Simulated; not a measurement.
Molecular dynamics, with input and output: GaBAs₂ (part 1 of 2)

System: GaBAs₂ (R3m, 4 atoms in the cell).
Method: DFT, r2SCAN, plane waves, PAW, no spin polarisation.

The structure was built on a prototype by a generator; it need not be a known phase. The geometry comes from this level: r2SCAN. It belongs to a series of runs on one base structure; here: nve at 1300 K. Figures and captions count atoms from 1; the log counts them from 0 in places.

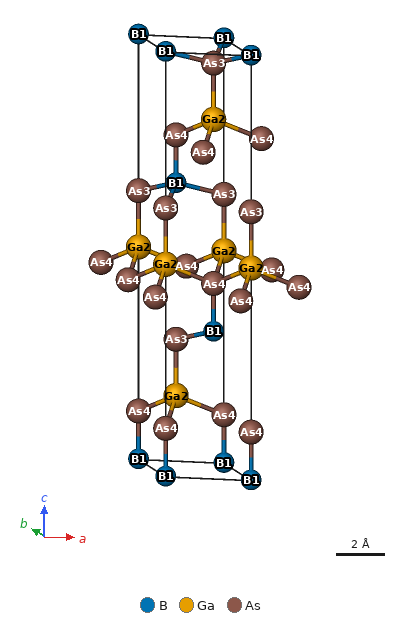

**Figure 1.** The input geometry (ball-and-stick view of the cell 3 times as large as that of the calculation, set on its symmetry axes, seen slightly off an axis; bonded neighbours outside the cell are drawn too; atoms are numbered from 1 in the order of the input). An atom can appear more than once, as a periodic image. Near neighbours in the periodic cell (some may lie outside the picture): B has 4 As at 2.07 to 2.23 Å; Ga has 4 As at 2.35 to 2.44 Å; As has 3 B at 2.23 Å and 1 Ga at 2.44 Å; As has 1 B at 2.07 Å and 3 Ga at 2.35 Å.

### The input
```yaml
crystal:
  lattice:
    - [1.8475396873, 1.0666775358, 6.1299097898]
    - [-1.8475396873, 1.0666775358, 6.1299097898]
    - [0.0, -2.1333550716, 6.1299097898]
  atoms:
    - { symbol: B, position: [0.9981151054, -0.0018848946, -0.0018848946] }
    - { symbol: Ga, position: [0.4993012128, 0.4993012128, 0.4993012128] }
    - { symbol: As, position: [0.3668791381, 0.3668791381, 0.3668791381] }
    - { symbol: As, position: [0.8857045437, 0.8857045437, 0.8857045437] }
kpoints:
  mp_grid: { grid: [4, 4, 4] }
hamiltonian:
  xc: r2scan
scf:
  occupations: { method: fermi_dirac, width: 0.112 }
md:
  ensemble: nve
  temperature: 1300
  timestep: 1.0
  n_steps: 20
  initial_velocities: maxwell_boltzmann
  seed: 8599
```

Run on 4 threads of Arm Neoverse V1, 112 GiB of memory available, shared host.

Launched with:
```bash
dft run input.yaml --threads 4 --pin off --max-ram 3686MiB --backend cpu --events-out ev --progress --plain --runs-dir out
```

### Output
```
Warning: md: disabling space-group detection — thermal motion breaks the input geometry's symmetry, so no spatial operation reduces the k-mesh or symmetrises the density; time reversal is kept, so that k and −k are solved as one point where they differ and the mesh holds both, and exact exchange and, on two spinor components, a DFT+U term hold to it where the run has them: on two components no moment then forms, and a state that bears one, which a typed moment (crystal.atoms[].spin; refused beside efield: under a hybrid functional) reaches, can lie lower, under hf by electronvolts; crystal.symmetry.detect: false (a key that needs symmetry detection or time reversal refuses this as the deck is read) with time_reversal: false beside it drops time reversal too
basis.fft_grid_basis auto: the FFT boxes are laid along the combinations [[1, 0, -1], [0, 1, -1], [0, 0, 1]] of the cell's own vectors, 3.695, 3.695 and 6.491 Å long. The dense box has 27×27×48 points. Along the cell's own vectors, as sized, it would have 48×48×48, 3.16 times as many. Of the 6 symmetry operations that the crystal satisfies within crystal.symmetry.tolerance (time reversal apart; of a slab, those that keep its plane) the dense box along the cell's own vectors carries 6, and the one as laid loses 4 of those. basis.fft_grid_basis: typed keeps the cell's own vectors: state it where this run's energies or levels are differenced outside the engine with another run's, or held beside a run that keeps those vectors.
Engine: dft, aarch64-unknown-linux-gnu
Pseudopotentials: kind: paw
Pseudopotential: B, paw, valence charge 3, recommended cutoff 500 eV (meta_gga), B.paw
Pseudopotential: Ga, paw, valence charge 13, recommended cutoff 500 eV (meta_gga), Ga.paw
Pseudopotential: As, paw, valence charge 15, recommended cutoff 500 eV (meta_gga), As.paw
Functional definition: r2SCAN
  parameter k0 = 0.174
  parameter k1 = 0.065
  parameter a1 = 4.9479
  exchange = r2scan_x(k0 = k0, k1 = k1, a1 = a1)
  correlation = r2scan_c
Crystal: 4 atoms, lattice volume = 72.482 Å³
Basis set: ecut = 500 eV, 1853 PW (Γ), FFT grids on a1−a3, a2−a3, a3, exchange–correlation on 108×108×192 points (64 copies of the dense FFT grid, shifted against one another)
Bands: 28, of which v1, the nominal top of the filled ones, is band 23 counted from 1 (22 counted from 0)
Symmetry: 1 space group operations
k-points: 36 of 64 (time reversal used)
Non-local potential: B, projectors of the file, l = 0: 2, l = 1: 2, l = 2: 1
Non-local potential: Ga, projectors of the file, l = 0: 2, l = 1: 2, l = 2: 3, l = 3: 1
Non-local potential: As, projectors of the file, l = 0: 2, l = 1: 2, l = 2: 3, l = 3: 1
PAW form: soft (Blöchl's): semilocal exchange-correlation on the pseudo side does not see the compensation charge
PAW frozen core: B, regenerated for the run's functional (the file was generated under x = pbe(κ = 0.804, μ = 0.2195149727645171), c = pbe(β = 0.06672455060314922))
PAW frozen core: Ga, regenerated for the run's functional (the file was generated under x = pbe(κ = 0.804, μ = 0.2195149727645171), c = pbe(β = 0.06672455060314922))
PAW frozen core: As, regenerated for the run's functional (the file was generated under x = pbe(κ = 0.804, μ = 0.2195149727645171), c = pbe(β = 0.06672455060314922))
PAW one-centre angular grid: B, 302 points (default); XC on 160 Gauss nodes
PAW one-centre angular grid: Ga, 590 points (default); XC on 160 Gauss nodes
PAW one-centre angular grid: As, 590 points (default); XC on 160 Gauss nodes
Initial density: superposition of atomic densities (neutral atoms: chi_scale 0, normalization atom), corrected by the library's trained network
Initial wavefunctions: pseudopotential atomic-orbital guess
Functional: x = r2scan, c = r2scan; τ floored in thin density (d = 2e-4 eV/Å³)
SCF iter   1: F=—  HF=-13675.982258 eV  |F-HF|=—  |Δ(HF+E_count)|=         —  Δρ=8.31e-3  dr2=4.35e-2  dr2_τ=6.12e-2  ethr=1.77e-3  ⟨swp⟩=5.3  Hψ=4110  notcnv=0
preconditioner: auto → Resta (q_TF=auto, 2.529 Å⁻¹)  ε∞=3.6  [insulator: Δε(μ)=0.715 eV  Ē_g=13.786 eV  σ=0.112 eV  W_gap=0.92  n_scr=22 (ndim 8)  ℏωp=22.2 eV  f_vac=0.028  D(μ)=0.07/eV (n_scr^D=0)  ε∞_Penn≈3.6]
SCF iter   2: F=—  HF=-13676.012897 eV  |F-HF|=—  |Δ(HF+E_count)|=   3.06e-2  Δρ=2.84e-3  dr2=5.26e-3  dr2_τ=1.84e-4  ethr=9.45e-5  ⟨swp⟩=2.0  Hψ=2304  notcnv=0
SCF iter   3: F=—  HF=-13676.012291 eV  |F-HF|=—  |Δ(HF+E_count)|=   6.06e-4  Δρ=1.87e-3  dr2=1.70e-3  dr2_τ=2.14e-5  ethr=1.14e-5  ⟨swp⟩=2.0  Hψ=1446  notcnv=0
SCF iter   4: F=—  HF=-13676.012317 eV  |F-HF|=—  |Δ(HF+E_count)|=   2.64e-5  Δρ=3.97e-4  dr2=1.20e-4  dr2_τ=2.62e-6  ethr=3.70e-6  ⟨swp⟩=2.0  Hψ=1473  notcnv=0
SCF iter   5: F=—  HF=-13676.012326 eV  |F-HF|=—  |Δ(HF+E_count)|=   8.71e-6  Δρ=1.48e-4  dr2=2.17e-5  dr2_τ=2.36e-7  ethr=2.61e-7  ⟨swp⟩=2.0  Hψ=1836  notcnv=0
SCF iter   6: F=—  HF=-13676.012331 eV  |F-HF|=—  |Δ(HF+E_count)|=   4.69e-6  Δρ=5.11e-5  dr2=2.51e-6  dr2_τ=3.53e-8  ethr=4.72e-8  ⟨swp⟩=2.0  Hψ=1476  notcnv=0
SCF iter   7: F=—  HF=-13676.012332 eV  |F-HF|=—  |Δ(HF+E_count)|=   1.39e-6  Δρ=1.43e-5  dr2=1.48e-7  dr2_τ=2.78e-9  ethr=5.45e-9  ⟨swp⟩=2.0  Hψ=1296  notcnv=0
SCF iter   8: F=—  HF=-13676.012332 eV  |F-HF|=—  |Δ(HF+E_count)|=   3.41e-8  Δρ=3.59e-6  dr2=1.14e-8  dr2_τ=2.16e-10  ethr=3.22e-10  ⟨swp⟩=2.0  Hψ=1836  notcnv=0
SCF iter   9: F=-13676.012332 eV  HF=-13676.012332 eV  |F-HF|=1.15e-9  |Δ(HF+E_count)|=  2.26e-10  Δρ=1.73e-6  dr2=2.15e-9  dr2_τ=3.17e-11  ethr=8.70e-12  ⟨swp⟩=4.9  Hψ=3742  notcnv=0
SCF 1 converged in 9 iterations: F = -13676.012332 eV  dr2 = 2.15e-9
  greatest PAW one-centre occupation: 0.999 electrons in one spin orbital (limit 2), on the As atom at site 2 (counted from 0), in its partial waves of l = 2
md step     0: t =     0.00 fs  T =  1300.0 K  F+E_penalty+E_count = -13676.01233226 eV  E_kin = 0.504114 eV  conserved = -13675.50821826 eV  (9 SCF iters)
Initial density: handed on by an earlier stage of this run
Initial wavefunctions: those handed on with the density
iter 1 solved again at ethr=1.45e-6 eV; its pass at ethr=3.10e-3 eV (dr2=6.66e-4 eV) is discarded
SCF iter   1: F=—  HF=-13676.008016 eV  |F-HF|=—  |Δ(HF+E_count)|=         —  Δρ=1.05e-3  dr2=8.96e-4  dr2_τ=8.23e-4  ethr=1.45e-6  ⟨swp⟩=2.2  Hψ=5224  notcnv=0
preconditioner: auto → Resta (q_TF=auto, 2.529 Å⁻¹)  ε∞=3.7  [insulator: Δε(μ)=0.620 eV  Ē_g=13.651 eV  σ=0.112 eV  W_gap=0.87  n_scr=22 (ndim 8)  ℏωp=22.2 eV  f_vac=0.032  D(μ)=0.09/eV (n_scr^D=0)  ε∞_Penn≈3.7]
SCF iter   2: F=—  HF=-13676.008670 eV  |F-HF|=—  |Δ(HF+E_count)|=   6.54e-4  Δρ=5.70e-4  dr2=1.72e-4  dr2_τ=2.11e-6  ethr=1.45e-6  ⟨swp⟩=2.0  Hψ=1298  notcnv=0
SCF iter   3: F=—  HF=-13676.008680 eV  |F-HF|=—  |Δ(HF+E_count)|=   1.01e-5  Δρ=1.39e-4  dr2=1.15e-5  dr2_τ=2.32e-7  ethr=3.74e-7  ⟨swp⟩=2.0  Hψ=1232  notcnv=0
SCF iter   4: F=—  HF=-13676.008684 eV  |F-HF|=—  |Δ(HF+E_count)|=   4.24e-6  Δρ=5.16e-5  dr2=1.48e-6  dr2_τ=2.55e-8  ethr=2.50e-8  ⟨swp⟩=2.0  Hψ=1476  notcnv=0
SCF iter   5: F=—  HF=-13676.008684 eV  |F-HF|=—  |Δ(HF+E_count)|=   2.84e-7  Δρ=1.85e-5  dr2=2.46e-7  dr2_τ=2.82e-9  ethr=3.22e-9  ⟨swp⟩=2.0  Hψ=1476  notcnv=0
SCF iter   6: F=—  HF=-13676.008684 eV  |F-HF|=—  |Δ(HF+E_count)|=   1.40e-7  Δρ=3.89e-6  dr2=1.37e-8  dr2_τ=2.97e-10  ethr=5.36e-10  ⟨swp⟩=2.0  Hψ=1656  notcnv=0
SCF iter   7: F=-13676.008684 eV  HF=-13676.008684 eV  |F-HF|=9.64e-11  |Δ(HF+E_count)|=   2.88e-9  Δρ=1.70e-6  dr2=1.97e-9  dr2_τ=2.35e-11  ethr=8.70e-12  ⟨swp⟩=4.9  Hψ=3535  notcnv=0
SCF 2 converged in 7 iterations: F = -13676.008684 eV  dr2 = 1.97e-9
md step     1: t =     1.00 fs  T =  1290.6 K  F+E_penalty+E_count = -13676.00868403 eV  E_kin = 0.500474 eV  conserved = -13675.50820959 eV  (7 SCF iters)
[... from here on the SCF iterations and repeated set-up lines of each step are left out, up to the last step ...]
SCF 3 converged in 7 iterations: F = -13675.997894 eV  dr2 = 1.92e-9
md step     2: t =     2.00 fs  T =  1262.9 K  F+E_penalty+E_count = -13675.99789422 eV  E_kin = 0.489713 eV  conserved = -13675.50818125 eV  (7 SCF iters)
SCF 4 converged in 7 iterations: F = -13675.980409 eV  dr2 = 1.43e-9
md step     3: t =     3.00 fs  T =  1217.9 K  F+E_penalty+E_count = -13675.98040909 eV  E_kin = 0.472274 eV  conserved = -13675.50813477 eV  (7 SCF iters)
SCF 5 converged in 7 iterations: F = -13675.956958 eV  dr2 = 1.74e-9
md step     4: t =     4.00 fs  T =  1157.6 K  F+E_penalty+E_count = -13675.95695769 eV  E_kin = 0.448885 eV  conserved = -13675.50807259 eV  (7 SCF iters)
SCF 6 converged in 4 iterations: F = -13675.928513 eV  dr2 = 4.91e-10
md step     5: t =     5.00 fs  T =  1084.4 K  F+E_penalty+E_count = -13675.92851264 eV  E_kin = 0.420514 eV  conserved = -13675.50799843 eV  (4 SCF iters)
SCF 7 converged in 3 iterations: F = -13675.896236 eV  dr2 = 6.93e-10
md step     6: t =     6.00 fs  T =  1001.4 K  F+E_penalty+E_count = -13675.89623560 eV  E_kin = 0.388319 eV  conserved = -13675.50791660 eV  (3 SCF iters)
SCF 8 converged in 2 iterations: F = -13675.861411 eV  dr2 = 3.22e-9
md step     7: t =     7.00 fs  T =   911.8 K  F+E_penalty+E_count = -13675.86141094 eV  E_kin = 0.353579 eV  conserved = -13675.50783146 eV  (2 SCF iters)
SCF 9 converged in 3 iterations: F = -13675.825373 eV  dr2 = 8.66e-10
md step     8: t =     8.00 fs  T =   819.1 K  F+E_penalty+E_count = -13675.82537316 eV  E_kin = 0.317625 eV  conserved = -13675.50774782 eV  (3 SCF iters)
SCF 10 converged in 3 iterations: F = -13675.789436 eV  dr2 = 1.13e-9
md step     9: t =     9.00 fs  T =   726.6 K  F+E_penalty+E_count = -13675.78943629 eV  E_kin = 0.281766 eV  conserved = -13675.50766982 eV  (3 SCF iters)
SCF 11 converged in 9 iterations: F = -13675.754833 eV  dr2 = 6.45e-10
md step    10: t =    10.00 fs  T =   637.6 K  F+E_penalty+E_count = -13675.75483284 eV  E_kin = 0.247233 eV  conserved = -13675.50760018 eV  (9 SCF iters)
SCF 12 converged in 3 iterations: F = -13675.722667 eV  dr2 = 4.67e-10
md step    11: t =    11.00 fs  T =   554.8 K  F+E_penalty+E_count = -13675.72266677 eV  E_kin = 0.215126 eV  conserved = -13675.50754096 eV  (3 SCF iters)
SCF 13 converged in 3 iterations: F = -13675.693881 eV  dr2 = 3.98e-10
md step    12: t =    12.00 fs  T =   480.7 K  F+E_penalty+E_count = -13675.69388053 eV  E_kin = 0.186387 eV  conserved = -13675.50749332 eV  (3 SCF iters)
SCF 14 converged in 3 iterations: F = -13675.669235 eV  dr2 = 8.15e-10
md step    13: t =    13.00 fs  T =   417.2 K  F+E_penalty+E_count = -13675.66923493 eV  E_kin = 0.161777 eV  conserved = -13675.50745777 eV  (3 SCF iters)
SCF 15 converged in 3 iterations: F = -13675.649300 eV  dr2 = 5.58e-10
md step    14: t =    14.00 fs  T =   365.8 K  F+E_penalty+E_count = -13675.64929960 eV  E_kin = 0.141865 eV  conserved = -13675.50743420 eV  (3 SCF iters)
SCF 16 converged in 3 iterations: F = -13675.634453 eV  dr2 = 9.39e-10
md step    15: t =    15.00 fs  T =   327.6 K  F+E_penalty+E_count = -13675.63445255 eV  E_kin = 0.127030 eV  conserved = -13675.50742221 eV  (3 SCF iters)
SCF 17 converged in 2 iterations: F = -13675.624886 eV  dr2 = 3.46e-9
md step    16: t =    16.00 fs  T =   302.9 K  F+E_penalty+E_count = -13675.62488629 eV  E_kin = 0.117465 eV  conserved = -13675.50742119 eV  (2 SCF iters)
SCF 18 converged in 3 iterations: F = -13675.620618 eV  dr2 = 1.30e-9
md step    17: t =    17.00 fs  T =   291.9 K  F+E_penalty+E_count = -13675.62061781 eV  E_kin = 0.113187 eV  conserved = -13675.50743041 eV  (3 SCF iters)
SCF 19 converged in 3 iterations: F = -13675.621499 eV  dr2 = 1.71e-9
md step    18: t =    18.00 fs  T =   294.1 K  F+E_penalty+E_count = -13675.62149947 eV  E_kin = 0.114050 eV  conserved = -13675.50744919 eV  (3 SCF iters)
SCF 20 converged in 3 iterations: F = -13675.627229 eV  dr2 = 1.59e-9
md step    19: t =    19.00 fs  T =   308.8 K  F+E_penalty+E_count = -13675.62722927 eV  E_kin = 0.119752 eV  conserved = -13675.50747708 eV  (3 SCF iters)
iter 1 solved again at ethr=3.95e-7 eV; its pass at ethr=3.10e-3 eV (dr2=1.82e-4 eV) is discarded
SCF iter   1: F=—  HF=-13675.637253 eV  |F-HF|=—  |Δ(HF+E_count)|=         —  Δρ=4.95e-4  dr2=2.08e-4  dr2_τ=1.51e-4  ethr=3.95e-7  ⟨swp⟩=2.7  Hψ=5061  notcnv=0
preconditioner: auto → Kerker (q_TF=auto, 2.529 Å⁻¹)  [metal: Δε(μ)=0.264 eV  Ē_g=13.678 eV  σ=0.112 eV  W_gap=0.46  n_scr=22 (ndim 8)  ℏωp=22.2 eV  f_vac=0.036  D(μ)=0.31/eV (n_scr^D=0)]
SCF iter   2: F=—  HF=-13675.637376 eV  |F-HF|=—  |Δ(HF+E_count)|=   1.23e-4  Δρ=3.11e-4  dr2=1.03e-4  dr2_τ=3.55e-7  ethr=3.95e-7  ⟨swp⟩=2.0  Hψ=1246  notcnv=0
SCF iter   3: F=—  HF=-13675.637360 eV  |F-HF|=—  |Δ(HF+E_count)|=   1.57e-5  Δρ=6.70e-5  dr2=1.01e-5  dr2_τ=6.56e-8  ethr=2.23e-7  ⟨swp⟩=2.0  Hψ=1225  notcnv=0
SCF iter   4: F=—  HF=-13675.637359 eV  |F-HF|=—  |Δ(HF+E_count)|=   1.32e-6  Δρ=4.12e-5  dr2=3.35e-6  dr2_τ=1.21e-8  ethr=2.20e-8  ⟨swp⟩=2.0  Hψ=1475  notcnv=0
SCF iter   5: F=—  HF=-13675.637360 eV  |F-HF|=—  |Δ(HF+E_count)|=   1.63e-6  Δρ=2.50e-5  dr2=1.38e-6  dr2_τ=5.82e-9  ethr=7.28e-9  ⟨swp⟩=2.8  Hψ=1925  notcnv=0
SCF iter   6: F=—  HF=-13675.637360 eV  |F-HF|=—  |Δ(HF+E_count)|=   3.46e-7  Δρ=9.22e-6  dr2=9.97e-8  dr2_τ=8.05e-10  ethr=3.00e-9  ⟨swp⟩=2.0  Hψ=1478  notcnv=0
SCF iter   7: F=—  HF=-13675.637360 eV  |F-HF|=—  |Δ(HF+E_count)|=   5.33e-9  Δρ=4.47e-6  dr2=2.01e-8  dr2_τ=2.58e-10  ethr=2.17e-10  ⟨swp⟩=2.0  Hψ=1838  notcnv=0
SCF iter   8: F=-13675.637360 eV  HF=-13675.637360 eV  |F-HF|=6.08e-10  |Δ(HF+E_count)|=   1.70e-9  Δρ=1.96e-6  dr2=3.85e-9  dr2_τ=3.03e-11  ethr=8.70e-12  ⟨swp⟩=3.0  Hψ=3979  notcnv=0
SCF 21 converged in 8 iterations: F = -13675.637360 eV  dr2 = 3.85e-9
md step    20: t =    20.00 fs  T =   334.8 K  F+E_penalty+E_count = -13675.63735981 eV  E_kin = 0.129846 eV  conserved = -13675.50751366 eV  (8 SCF iters)
iter 1 solved again at ethr=8.37e-12 eV; its pass at ethr=3.10e-3 eV (dr2=3.85e-9 eV) is discarded
SCF iter   1: F=—  HF=-13675.637360 eV  |F-HF|=—  |Δ(HF+E_count)|=         —  Δρ=1.96e-6  dr2=3.85e-9  dr2_τ=3.03e-11  ethr=8.37e-12  ⟨swp⟩=1.2  Hψ=4026  notcnv=0
preconditioner: auto → Kerker (q_TF=auto, 2.529 Å⁻¹)  [metal: Δε(μ)=0.260 eV  Ē_g=13.674 eV  σ=0.112 eV  W_gap=0.45  n_scr=22 (ndim 8)  ℏωp=22.2 eV  f_vac=0.036  D(μ)=0.31/eV (n_scr^D=0)]
SCF iter   2: F=-13675.637360 eV  HF=-13675.637360 eV  |F-HF|=2.86e-10  |Δ(HF+E_count)|=  6.24e-10  Δρ=1.41e-6  dr2=2.31e-9  dr2_τ=1.48e-11  ethr=8.37e-12  ⟨swp⟩=3.4  Hψ=2829  notcnv=0
SCF 22 converged in 2 iterations: F = -13675.637360 eV  dr2 = 2.31e-9
```

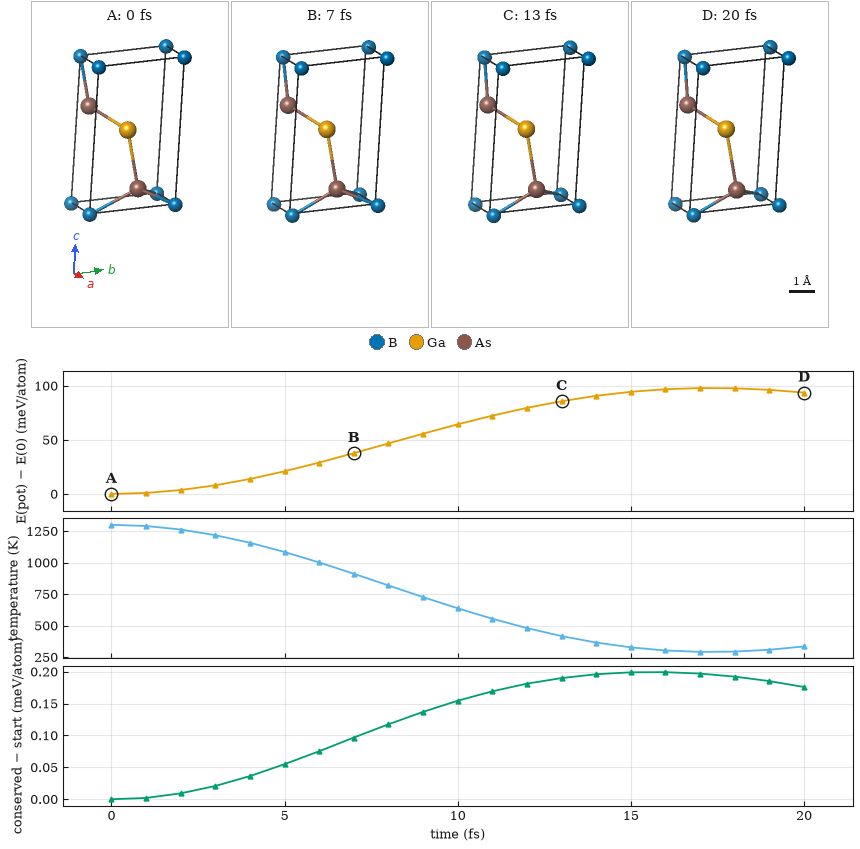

**Figure 2.** Frames of the molecular dynamics (ball-and-stick, reduced simulation cell, seen slightly off an axis) above the curves, on which the letters mark them. The trajectory kept here has 21 frames over 20 fs. The temperature starts at 1300 K, ranges from 292 to 1300 K and averages 392 K over the second half. The potential energy ends 93.7 meV/atom above its first value. The conserved quantity stays within 0.2 meV/atom. With the common drift removed, the root-mean-square displacement is 0.12 Å.

Timing: the r2SCAN dynamics run behind this (4 atoms in its input) took 66 s of wall time on 4 threads of Arm Neoverse V1. The machine was shared, so the time is rough. The program was a development build.
